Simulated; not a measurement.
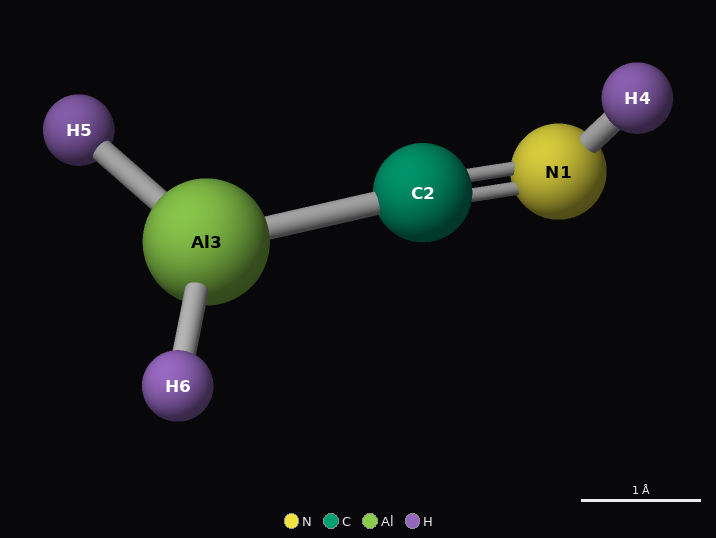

The view is orthographic, and the bar gives the scale. The species is neutral and a spin doublet. Computed geometry: PBE0-D4/def2-TZVP optimisation. No frequency run is at hand to confirm it as a minimum.

Reconstruct the coordinates (Å) as seen: x to the right, y up, z towards the viewer, origin at the mean of the atomic positions.

```xyz
6
CH3AlN
N    1.78   0.27  -0.55
C    0.64   0.09  -0.20
Al  -1.18  -0.32   0.17
H    2.44   0.89  -0.07
H   -2.25   0.62  -0.50
H   -1.42  -1.53   1.15
```

Timing: the PBE0-D4/def2-TZVP relaxation behind this (6 atoms in its input) took 40 s of wall time on 2 threads of Arm Neoverse V2. The host was shared, and the program was a development build.
